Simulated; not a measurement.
**Geometry relaxation, with input and output: GaPN2 (part 1 of 3)**

System: GaPN2 (slab, 4 atoms in the cell).
Method: DFT PBE+D3(BJ), scalar-relativistic, plane waves, PAW, PAW set soft_1, no spin polarisation.

The input holds or restrains some coordinates. Figures and captions count atoms from 1; the log counts them from 0 in places.

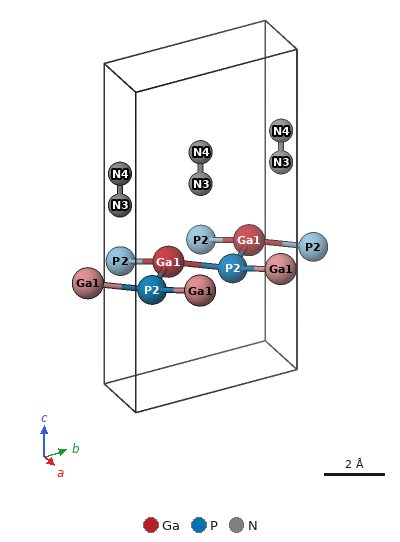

Fig. 1: The starting structure (ball-and-stick view of the 1 × 2 repeat of the cell, with the vacuum cut short, seen slightly off an axis; neighbours outside the cell are drawn fainter; atoms are numbered from 1 in the order of the input).

The input
```yaml
crystal:
  lattice:
    - [3.8812079347, 0.0, 0.0]
    - [-1.9406039674, 3.3612246689, 0.0]
    - [0.0, 0.0, 16.9968054313]
  atoms:
    - { symbol: Ga, position: [0.3333333333, 0.6666666667, 0.2586842245] }
    - { symbol: P, position: [0.6666666667, 0.3333333333, 0.2353383414] }
    - { symbol: "N", position: [0.5, 1.0, 0.4128308381] }
    - { symbol: "N", position: [0.5, 1.0, 0.477548882] }
basis:
  ecutwfc: 420
kpoints:
  mp_grid: { grid: [9, 9, 1] }
hamiltonian:
  xc: pbe
  pseudopotentials: { kind: paw, paw: { folder: soft_1 } }
  dispersion: d3bj
scf:
  occupations: { method: gaussian, width: 0.05 }
output:
  forces: true
  eigenvalues: true
relax:
  adjacent_minimum: "off"
  f_tol: 0.025
  max_steps: 16
  constraints: [{ sites: [0, 1] }, { sites: [2, 3], fix: xy }]
efield:
  axis: 3
  dipole_correction: true
  ramp_width: 0.04
```

Launch command:
```bash
dft run input.yaml --threads 1 --pin off --max-ram 3072MiB --backend cpu --events-out ev --progress --plain --runs-dir out
```

What the program printed
```
Engine: dft, aarch64-unknown-linux-gnu
Pseudopotentials: kind: paw
Pseudopotential: Ga, paw, valence charge 13, recommended cutoff 420 eV (normal), [file]
Pseudopotential: P, paw, valence charge 5, recommended cutoff 420 eV (normal), [file]
Pseudopotential: N, paw, valence charge 5, recommended cutoff 420 eV (normal), [file]
Functional definition: PBE
  parameter kappa = 0.804
  parameter beta = 0.06672455060314922
  exchange = pbe_x(kappa = kappa, mu = beta*pi^2/3)
  correlation = pbe_c(beta = beta)
Crystal: 4 atoms, lattice volume = 221.734 Å³
Basis set: ecut = 420 eV, 4365 PW (Γ), exchange–correlation on 54×54×240 points (8 copies of the dense FFT grid, shifted against one another)
Bands: 18, of which v1, the nominal top of the filled ones, is band 14 counted from 1 (13 counted from 0)
Symmetry: 2 space group operations
Space group: Cm (ITA 8), of the structure as read, at distance tolerance 6.1e-5 Å
k-points: 25 of 81 (time reversal used)
Non-local potential: Ga, projectors of the file, l = 0: 2, l = 1: 2, l = 2: 3, l = 3: 1
Non-local potential: P, projectors of the file, l = 0: 2, l = 1: 2, l = 2: 1
Non-local potential: N, projectors of the file, l = 0: 2, l = 1: 2, l = 2: 1
PAW form: soft (Blöchl's): semilocal exchange-correlation on the pseudo side does not see the compensation charge
PAW one-centre angular grid: Ga, 590 points (default); XC on 64 Gauss nodes
PAW one-centre angular grid: P, 110 points (default); XC on 64 Gauss nodes
PAW one-centre angular grid: N, 110 points (default); XC on 64 Gauss nodes
Initial density: superposition of atomic densities (neutral atoms: chi_scale 0, normalization atom)
Initial wavefunctions: pseudopotential atomic-orbital guess
Functional: x = pbe(κ = 0.804, μ = 0.2195149727645171), c = pbe(β = 0.06672455060314922)
SCF iter   1: F=—  HF=-5308.202213 eV  |F-HF|=—  |Δ(HF+E_count)|=         —  Δρ=4.71e-2  dr2=3.88e0  ethr=3.10e-3  p=-0.000 e·Å  D=-4.17e-6 V/Å  ΔV_dip=0.00 eV  dr2_dipole=7.88e-2  V_vac-E_F(+/−)=6.05/6.05 eV  ⟨swp⟩=7.6  Hψ=2994  notcnv=0
efield: sawtooth ramp at fractional position 0.8364 (placed from the atoms, in the widest stretch of the axis that holds none; the zero of the levels goes with the place), width 0.0400; the density the first Hamiltonian is built on has a dipole p = -0.000 e·Å; the dipole correction subtracts the counter field D = -4.17e-6 V/Å, which shifts the + side's vacuum level by +0.00 eV against the − side's; the planar-averaged density in the ramp window peaks in size at 5.9e-6 e/Å³
preconditioner: auto → Resta (q_TF=auto, 1.932 Å⁻¹)  ε∞=2.1  [insulator: Δε(μ)=1.944 eV  Ē_g=11.980 eV  σ=0.050 eV  W_gap=1.00  n_scr=28 (ndim 8)  ℏωp=12.7 eV  f_vac=0.565  D(μ)=0.00/eV (n_scr^D=0)  ε∞_Penn≈2.1  vacuum switching on, ρ_ref=1.0e-2 e/Å³]
SCF iter   2: F=—  HF=-5307.043705 eV  |F-HF|=—  |Δ(HF+E_count)|=    1.16e0  Δρ=2.04e-2  dr2=4.99e-1  ethr=3.10e-3  p=0.110 e·Å  D=8.99e-2 V/Å  ΔV_dip=-1.53 eV  dr2_dipole=1.27e-2  V_vac-E_F(+/−)=4.23/5.75 eV  ⟨swp⟩=3.0  Hψ=1200  notcnv=0
SCF iter   3: F=—  HF=-5306.945613 eV  |F-HF|=—  |Δ(HF+E_count)|=   9.81e-2  Δρ=7.58e-3  dr2=1.45e-1  ethr=1.78e-3  p=0.039 e·Å  D=3.20e-2 V/Å  ΔV_dip=-0.54 eV  dr2_dipole=2.62e-2  V_vac-E_F(+/−)=4.47/5.01 eV  ⟨swp⟩=3.0  Hψ=991  notcnv=0
SCF iter   4: F=—  HF=-5306.914102 eV  |F-HF|=—  |Δ(HF+E_count)|=   3.15e-2  Δρ=3.68e-3  dr2=2.96e-2  ethr=5.20e-4  p=0.093 e·Å  D=7.59e-2 V/Å  ΔV_dip=-1.29 eV  dr2_dipole=2.07e-3  V_vac-E_F(+/−)=3.90/5.19 eV  ⟨swp⟩=4.0  Hψ=1174  notcnv=0
SCF iter   5: F=—  HF=-5306.911546 eV  |F-HF|=—  |Δ(HF+E_count)|=   2.56e-3  Δρ=2.07e-3  dr2=1.09e-2  ethr=1.06e-4  p=0.081 e·Å  D=6.58e-2 V/Å  ΔV_dip=-1.12 eV  dr2_dipole=5.20e-5  V_vac-E_F(+/−)=4.02/5.14 eV  ⟨swp⟩=2.4  Hψ=929  notcnv=0
SCF iter   6: F=—  HF=-5306.909987 eV  |F-HF|=—  |Δ(HF+E_count)|=   1.56e-3  Δρ=4.93e-4  dr2=5.44e-4  ethr=3.90e-5  p=0.080 e·Å  D=6.56e-2 V/Å  ΔV_dip=-1.11 eV  dr2_dipole=5.71e-7  V_vac-E_F(+/−)=3.99/5.11 eV  ⟨swp⟩=2.0  Hψ=644  notcnv=0
SCF iter   7: F=—  HF=-5306.910089 eV  |F-HF|=—  |Δ(HF+E_count)|=   1.02e-4  Δρ=9.12e-5  dr2=1.95e-5  ethr=1.94e-6  p=0.080 e·Å  D=6.50e-2 V/Å  ΔV_dip=-1.11 eV  dr2_dipole=4.05e-7  V_vac-E_F(+/−)=3.99/5.09 eV  ⟨swp⟩=2.4  Hψ=643  notcnv=0
SCF iter   8: F=-5306.910096 eV  HF=-5306.910097 eV  |F-HF|=1.29e-6  |Δ(HF+E_count)|=   8.41e-6  Δρ=1.94e-5  dr2=1.07e-6  ethr=5.58e-8  p=0.079 e·Å  D=6.45e-2 V/Å  ΔV_dip=-1.10 eV  dr2_dipole=4.46e-8  V_vac-E_F(+/−)=3.99/5.09 eV  ⟨swp⟩=8.5  Hψ=2569  notcnv=0
SCF 1 converged in 8 iterations: F = -5306.910096 eV  dr2 = 1.07e-6
  greatest PAW one-centre occupation: 0.995 electrons in one spin orbital (limit 2), on the Ga atom at site 0 (counted from 0), in its partial waves of l = 2
relax step   1: F+E_penalty+E_count = -5306.91009616 eV  Δ(F+E_penalty+E_count) = +0.000e0 eV  max|allowed force component| = 6.681e-1 eV/Å  Δτ_max = 0.0000 Å  (8 SCF iters, dr2 threshold 1.56e-5 eV, accepted)
Initial density: handed on by an earlier stage of this run
Initial wavefunctions: those handed on with the density
iter 1 solved again at ethr=1.90e-3 eV; its pass at ethr=3.10e-3 eV (dr2=5.32e-1 eV) is discarded
SCF iter   1: F=—  HF=-5307.025586 eV  |F-HF|=—  |Δ(HF+E_count)|=         —  Δρ=3.29e-2  dr2=5.42e-1  ethr=1.90e-3  p=0.079 e·Å  D=6.45e-2 V/Å  ΔV_dip=-1.10 eV  dr2_dipole=4.71e-3  V_vac-E_F(+/−)=3.93/5.03 eV  ⟨swp⟩=1.0  Hψ=2584  notcnv=0
efield: sawtooth ramp at fractional position 0.8364 (handed on by an earlier solve), width 0.0400; the density the first Hamiltonian is built on has a dipole p = 0.079 e·Å; the dipole correction subtracts the counter field D = 6.45e-2 V/Å, which shifts the + side's vacuum level by -1.10 eV against the − side's; the planar-averaged density in the ramp window peaks in size at 5.2e-6 e/Å³
preconditioner: auto → Resta (q_TF=auto, 1.932 Å⁻¹)  ε∞=2.1  [insulator: Δε(μ)=1.605 eV  Ē_g=12.118 eV  σ=0.050 eV  W_gap=1.00  n_scr=28 (ndim 8)  ℏωp=12.7 eV  f_vac=0.583  D(μ)=0.00/eV (n_scr^D=0)  ε∞_Penn≈2.1  vacuum switching on, ρ_ref=1.1e-2 e/Å³]
SCF iter   2: F=—  HF=-5307.022925 eV  |F-HF|=—  |Δ(HF+E_count)|=   2.66e-3  Δρ=1.66e-2  dr2=2.33e-1  ethr=1.90e-3  p=0.048 e·Å  D=3.92e-2 V/Å  ΔV_dip=-0.67 eV  dr2_dipole=8.66e-3  V_vac-E_F(+/−)=4.29/4.96 eV  ⟨swp⟩=2.0  Hψ=997  notcnv=0
SCF iter   3: F=—  HF=-5307.021539 eV  |F-HF|=—  |Δ(HF+E_count)|=   1.39e-3  Δρ=1.06e-2  dr2=1.57e-1  ethr=8.33e-4  p=0.090 e·Å  D=7.36e-2 V/Å  ΔV_dip=-1.25 eV  dr2_dipole=6.82e-3  V_vac-E_F(+/−)=3.82/5.07 eV  ⟨swp⟩=2.2  Hψ=1081  notcnv=0
SCF iter   4: F=—  HF=-5306.998118 eV  |F-HF|=—  |Δ(HF+E_count)|=   2.34e-2  Δρ=7.03e-4  dr2=3.93e-4  ethr=5.62e-4  p=0.074 e·Å  D=6.00e-2 V/Å  ΔV_dip=-1.02 eV  dr2_dipole=7.96e-6  V_vac-E_F(+/−)=4.00/5.02 eV  ⟨swp⟩=2.0  Hψ=974  notcnv=0
SCF iter   5: F=—  HF=-5306.998201 eV  |F-HF|=—  |Δ(HF+E_count)|=   8.25e-5  Δρ=1.65e-4  dr2=4.80e-5  ethr=1.40e-6  p=0.075 e·Å  D=6.15e-2 V/Å  ΔV_dip=-1.05 eV  dr2_dipole=3.13e-6  V_vac-E_F(+/−)=3.98/5.02 eV  ⟨swp⟩=2.1  Hψ=606  notcnv=0
SCF iter   6: F=-5306.998194 eV  HF=-5306.998204 eV  |F-HF|=1.06e-5  |Δ(HF+E_count)|=   3.39e-6  Δρ=4.59e-5  dr2=1.14e-5  ethr=9.96e-8  p=0.075 e·Å  D=6.09e-2 V/Å  ΔV_dip=-1.03 eV  dr2_dipole=2.38e-6  V_vac-E_F(+/−)=3.98/5.02 eV  ⟨swp⟩=8.7  Hψ=2253  notcnv=0
SCF 2 converged in 6 iterations: F = -5306.998194 eV  dr2 = 1.14e-5
relax step   2: F+E_penalty+E_count = -5306.99819371 eV  Δ(F+E_penalty+E_count) = -8.810e-2 eV  max|allowed force component| = 2.627e-1 eV/Å  Δτ_max = 0.1956 Å  (6 SCF iters, dr2 threshold 2.79e-5 eV, accepted)
iter 1 solved again at ethr=1.93e-3 eV; its pass at ethr=3.10e-3 eV (dr2=5.40e-1 eV) is discarded
SCF iter   1: F=—  HF=-5307.080879 eV  |F-HF|=—  |Δ(HF+E_count)|=         —  Δρ=3.32e-2  dr2=5.48e-1  ethr=1.93e-3  p=0.075 e·Å  D=6.09e-2 V/Å  ΔV_dip=-1.03 eV  dr2_dipole=4.41e-3  V_vac-E_F(+/−)=3.92/4.95 eV  ⟨swp⟩=1.0  Hψ=2490  notcnv=0
efield: sawtooth ramp at fractional position 0.8364 (handed on by an earlier solve), width 0.0400; the density the first Hamiltonian is built on has a dipole p = 0.075 e·Å; the dipole correction subtracts the counter field D = 6.09e-2 V/Å, which shifts the + side's vacuum level by -1.03 eV against the − side's; the planar-averaged density in the ramp window peaks in size at 4.8e-6 e/Å³
preconditioner: auto → Resta (q_TF=auto, 1.932 Å⁻¹)  ε∞=2.1  [insulator: Δε(μ)=1.700 eV  Ē_g=12.105 eV  σ=0.050 eV  W_gap=1.00  n_scr=28 (ndim 8)  ℏωp=12.7 eV  f_vac=0.576  D(μ)=0.00/eV (n_scr^D=0)  ε∞_Penn≈2.1  vacuum switching on, ρ_ref=1.1e-2 e/Å³]
SCF iter   2: F=—  HF=-5307.075465 eV  |F-HF|=—  |Δ(HF+E_count)|=   5.41e-3  Δρ=1.67e-2  dr2=2.34e-1  ethr=1.93e-3  p=0.044 e·Å  D=3.61e-2 V/Å  ΔV_dip=-0.61 eV  dr2_dipole=8.01e-3  V_vac-E_F(+/−)=4.30/4.91 eV  ⟨swp⟩=2.0  Hψ=967  notcnv=0
SCF iter   3: F=—  HF=-5307.073807 eV  |F-HF|=—  |Δ(HF+E_count)|=   1.66e-3  Δρ=1.06e-2  dr2=1.61e-1  ethr=8.36e-4  p=0.086 e·Å  D=6.99e-2 V/Å  ΔV_dip=-1.19 eV  dr2_dipole=6.17e-3  V_vac-E_F(+/−)=3.81/4.99 eV  ⟨swp⟩=2.3  Hψ=1070  notcnv=0
SCF iter   4: F=—  HF=-5307.049654 eV  |F-HF|=—  |Δ(HF+E_count)|=   2.42e-2  Δρ=6.94e-4  dr2=3.78e-4  ethr=5.74e-4  p=0.070 e·Å  D=5.71e-2 V/Å  ΔV_dip=-0.97 eV  dr2_dipole=3.63e-6  V_vac-E_F(+/−)=3.98/4.95 eV  ⟨swp⟩=2.0  Hψ=987  notcnv=0
SCF iter   5: F=—  HF=-5307.049728 eV  |F-HF|=—  |Δ(HF+E_count)|=   7.39e-5  Δρ=1.29e-4  dr2=2.19e-5  ethr=1.35e-6  p=0.071 e·Å  D=5.81e-2 V/Å  ΔV_dip=-0.99 eV  dr2_dipole=2.82e-7  V_vac-E_F(+/−)=3.96/4.95 eV  ⟨swp⟩=2.2  Hψ=571  notcnv=0
iter 6 did not close the SCF: its close was put off until two iterations running show no level that it waits for move by more than its bar (scf_convergence_deferred on its scf_iter line)
SCF iter   6: F=-5307.049730 eV  HF=-5307.049732 eV  |F-HF|=2.07e-6  |Δ(HF+E_count)|=   4.18e-6  Δρ=2.74e-5  dr2=2.86e-6  ethr=1.54e-8  p=0.071 e·Å  D=5.80e-2 V/Å  ΔV_dip=-0.99 eV  dr2_dipole=5.24e-7  V_vac-E_F(+/−)=3.96/4.95 eV  ⟨swp⟩=8.5  Hψ=2328  notcnv=0
SCF iter   7: F=-5307.049732 eV  HF=-5307.049732 eV  |F-HF|=1.16e-7  |Δ(HF+E_count)|=   2.13e-7  Δρ=1.35e-5  dr2=4.83e-7  ethr=1.02e-8  p=0.071 e·Å  D=5.82e-2 V/Å  ΔV_dip=-0.99 eV  dr2_dipole=3.06e-8  V_vac-E_F(+/−)=3.96/4.95 eV  ⟨swp⟩=4.4  Hψ=1856  notcnv=0
SCF 3 converged in 7 iterations: F = -5307.049732 eV  dr2 = 4.83e-7
relax step   3: F+E_penalty+E_count = -5307.04973215 eV  Δ(F+E_penalty+E_count) = -5.154e-2 eV  max|allowed force component| = 1.938e-1 eV/Å  Δτ_max = 0.1958 Å  (7 SCF iters, dr2 threshold 4.31e-6 eV, accepted)
iter 1 solved again at ethr=1.92e-3 eV; its pass at ethr=3.10e-3 eV (dr2=5.37e-1 eV) is discarded
SCF iter   1: F=—  HF=-5307.110299 eV  |F-HF|=—  |Δ(HF+E_count)|=         —  Δρ=3.31e-2  dr2=5.45e-1  ethr=1.92e-3  p=0.071 e·Å  D=5.82e-2 V/Å  ΔV_dip=-0.99 eV  dr2_dipole=4.40e-3  V_vac-E_F(+/−)=3.92/4.91 eV  ⟨swp⟩=1.0  Hψ=2508  notcnv=0
efield: sawtooth ramp at fractional position 0.8364 (handed on by an earlier solve), width 0.0400; the density the first Hamiltonian is built on has a dipole p = 0.071 e·Å; the dipole correction subtracts the counter field D = 5.82e-2 V/Å, which shifts the + side's vacuum level by -0.99 eV against the − side's; the planar-averaged density in the ramp window peaks in size at 6.3e-6 e/Å³
preconditioner: auto → Resta (q_TF=auto, 1.932 Å⁻¹)  ε∞=2.1  [insulator: Δε(μ)=1.748 eV  Ē_g=12.103 eV  σ=0.050 eV  W_gap=1.00  n_scr=28 (ndim 8)  ℏωp=12.7 eV  f_vac=0.571  D(μ)=0.00/eV (n_scr^D=0)  ε∞_Penn≈2.1  vacuum switching on, ρ_ref=1.1e-2 e/Å³]
SCF iter   2: F=—  HF=-5307.102078 eV  |F-HF|=—  |Δ(HF+E_count)|=   8.22e-3  Δρ=1.67e-2  dr2=2.33e-1  ethr=1.92e-3  p=0.041 e·Å  D=3.33e-2 V/Å  ΔV_dip=-0.57 eV  dr2_dipole=7.66e-3  V_vac-E_F(+/−)=4.33/4.89 eV  ⟨swp⟩=2.0  Hψ=964  notcnv=0
SCF iter   3: F=—  HF=-5307.100454 eV  |F-HF|=—  |Δ(HF+E_count)|=   1.62e-3  Δρ=1.06e-2  dr2=1.58e-1  ethr=8.32e-4  p=0.081 e·Å  D=6.64e-2 V/Å  ΔV_dip=-1.13 eV  dr2_dipole=5.61e-3  V_vac-E_F(+/−)=3.80/4.93 eV  ⟨swp⟩=2.3  Hψ=1106  notcnv=0
SCF iter   4: F=—  HF=-5307.076925 eV  |F-HF|=—  |Δ(HF+E_count)|=   2.35e-2  Δρ=6.85e-4  dr2=3.66e-4  ethr=5.63e-4  p=0.066 e·Å  D=5.43e-2 V/Å  ΔV_dip=-0.92 eV  dr2_dipole=1.80e-6  V_vac-E_F(+/−)=3.97/4.89 eV  ⟨swp⟩=2.1  Hψ=1000  notcnv=0
SCF iter   5: F=—  HF=-5307.077018 eV  |F-HF|=—  |Δ(HF+E_count)|=   9.35e-5  Δρ=1.17e-4  dr2=1.57e-5  ethr=1.31e-6  p=0.067 e·Å  D=5.49e-2 V/Å  ΔV_dip=-0.93 eV  dr2_dipole=3.65e-7  V_vac-E_F(+/−)=3.96/4.89 eV  ⟨swp⟩=2.0  Hψ=554  notcnv=0
iter 6 did not close the SCF: its close was put off until two iterations running show no level that it waits for move by more than its bar (scf_convergence_deferred on its scf_iter line)
SCF iter   6: F=-5307.077021 eV  HF=-5307.077021 eV  |F-HF|=3.16e-7  |Δ(HF+E_count)|=   2.95e-6  Δρ=2.50e-5  dr2=1.16e-6  ethr=2.07e-8  p=0.068 e·Å  D=5.53e-2 V/Å  ΔV_dip=-0.94 eV  dr2_dipole=3.64e-8  V_vac-E_F(+/−)=3.95/4.89 eV  ⟨swp⟩=7.3  Hψ=2264  notcnv=0
SCF iter   7: F=-5307.077021 eV  HF=-5307.077022 eV  |F-HF|=5.86e-7  |Δ(HF+E_count)|=   2.77e-7  Δρ=1.12e-5  dr2=5.65e-7  ethr=4.15e-9  p=0.068 e·Å  D=5.52e-2 V/Å  ΔV_dip=-0.94 eV  dr2_dipole=7.48e-8  V_vac-E_F(+/−)=3.95/4.89 eV  ⟨swp⟩=3.0  Hψ=1738  notcnv=0
SCF 4 converged in 7 iterations: F = -5307.077021 eV  dr2 = 5.65e-7
relax step   4: F+E_penalty+E_count = -5307.07702101 eV  Δ(F+E_penalty+E_count) = -2.729e-2 eV  max|allowed force component| = 5.672e-2 eV/Å  Δτ_max = 0.1949 Å  (7 SCF iters, dr2 threshold 5.81e-6 eV, accepted)
iter 1 solved again at ethr=1.94e-3 eV; its pass at ethr=3.10e-3 eV (dr2=5.43e-1 eV) is discarded
SCF iter   1: F=—  HF=-5307.117080 eV  |F-HF|=—  |Δ(HF+E_count)|=         —  Δρ=3.32e-2  dr2=5.50e-1  ethr=1.94e-3  p=0.068 e·Å  D=5.52e-2 V/Å  ΔV_dip=-0.94 eV  dr2_dipole=4.17e-3  V_vac-E_F(+/−)=3.95/4.89 eV  ⟨swp⟩=1.0  Hψ=2477  notcnv=0
efield: sawtooth ramp at fractional position 0.8364 (handed on by an earlier solve), width 0.0400; the density the first Hamiltonian is built on has a dipole p = 0.068 e·Å; the dipole correction subtracts the counter field D = 5.52e-2 V/Å, which shifts the + side's vacuum level by -0.94 eV against the − side's; the planar-averaged density in the ramp window peaks in size at 4.8e-6 e/Å³
preconditioner: auto → Resta (q_TF=auto, 1.932 Å⁻¹)  ε∞=2.1  [insulator: Δε(μ)=1.758 eV  Ē_g=12.101 eV  σ=0.050 eV  W_gap=1.00  n_scr=28 (ndim 8)  ℏωp=12.7 eV  f_vac=0.567  D(μ)=0.00/eV (n_scr^D=0)  ε∞_Penn≈2.1  vacuum switching on, ρ_ref=1.1e-2 e/Å³]
SCF iter   2: F=—  HF=-5307.114855 eV  |F-HF|=—  |Δ(HF+E_count)|=   2.23e-3  Δρ=1.67e-2  dr2=2.36e-1  ethr=1.94e-3  p=0.038 e·Å  D=3.06e-2 V/Å  ΔV_dip=-0.52 eV  dr2_dipole=7.50e-3  V_vac-E_F(+/−)=4.36/4.88 eV  ⟨swp⟩=2.0  Hψ=910  notcnv=0
SCF iter   3: F=—  HF=-5307.112799 eV  |F-HF|=—  |Δ(HF+E_count)|=   2.06e-3  Δρ=1.06e-2  dr2=1.57e-1  ethr=8.42e-4  p=0.078 e·Å  D=6.35e-2 V/Å  ΔV_dip=-1.08 eV  dr2_dipole=5.30e-3  V_vac-E_F(+/−)=3.80/4.88 eV  ⟨swp⟩=2.2  Hψ=1082  notcnv=0
SCF iter   4: F=—  HF=-5307.089373 eV  |F-HF|=—  |Δ(HF+E_count)|=   2.34e-2  Δρ=6.88e-4  dr2=3.74e-4  ethr=5.60e-4  p=0.063 e·Å  D=5.16e-2 V/Å  ΔV_dip=-0.88 eV  dr2_dipole=2.43e-6  V_vac-E_F(+/−)=4.00/4.88 eV  ⟨swp⟩=2.0  Hψ=928  notcnv=0
SCF iter   5: F=—  HF=-5307.089434 eV  |F-HF|=—  |Δ(HF+E_count)|=   6.16e-5  Δρ=1.15e-4  dr2=1.54e-5  ethr=1.33e-6  p=0.064 e·Å  D=5.24e-2 V/Å  ΔV_dip=-0.89 eV  dr2_dipole=1.69e-7  V_vac-E_F(+/−)=3.99/4.88 eV  ⟨swp⟩=2.0  Hψ=559  notcnv=0
SCF iter   6: F=—  HF=-5307.089437 eV  |F-HF|=—  |Δ(HF+E_count)|=   2.95e-6  Δρ=2.22e-5  dr2=7.02e-7  ethr=5.52e-8  p=0.065 e·Å  D=5.27e-2 V/Å  ΔV_dip=-0.90 eV  dr2_dipole=1.18e-9  V_vac-E_F(+/−)=3.98/4.88 eV  ⟨swp⟩=2.0  Hψ=559  notcnv=0
SCF iter   7: F=—  HF=-5307.089438 eV  |F-HF|=—  |Δ(HF+E_count)|=   3.73e-7  Δρ=7.52e-6  dr2=4.21e-7  ethr=3.57e-10  p=0.065 e·Å  D=5.27e-2 V/Å  ΔV_dip=-0.90 eV  dr2_dipole=6.23e-8  V_vac-E_F(+/−)=3.98/4.88 eV  ⟨swp⟩=8.0  Hψ=2355  notcnv=0
SCF iter   8: F=-5307.089437 eV  HF=-5307.089437 eV  |F-HF|=3.69e-9  |Δ(HF+E_count)|=   1.04e-7  Δρ=1.73e-6  dr2=8.65e-9  ethr=3.57e-10  p=0.065 e·Å  D=5.28e-2 V/Å  ΔV_dip=-0.90 eV  dr2_dipole=1.64e-9  V_vac-E_F(+/−)=3.98/4.88 eV  ⟨swp⟩=4.0  Hψ=2046  notcnv=0
SCF 5 converged in 8 iterations: F = -5307.089437 eV  dr2 = 8.65e-9
relax step   5: F+E_penalty+E_count = -5307.08943746 eV  Δ(F+E_penalty+E_count) = -1.242e-2 eV  max|allowed force component| = 4.651e-2 eV/Å  Δτ_max = 0.1950 Å  (8 SCF iters, accepted)
iter 1 solved again at ethr=8.22e-4 eV; its pass at ethr=3.10e-3 eV (dr2=2.30e-1 eV) is discarded
```

The PBE+D3(BJ) relaxation behind this (4 atoms in its input) needed 71 s (wall time) on one thread of Arm Neoverse V2, with a peak memory of 0.43 GiB. The host was shared, so the time is rough. The program was a development build.
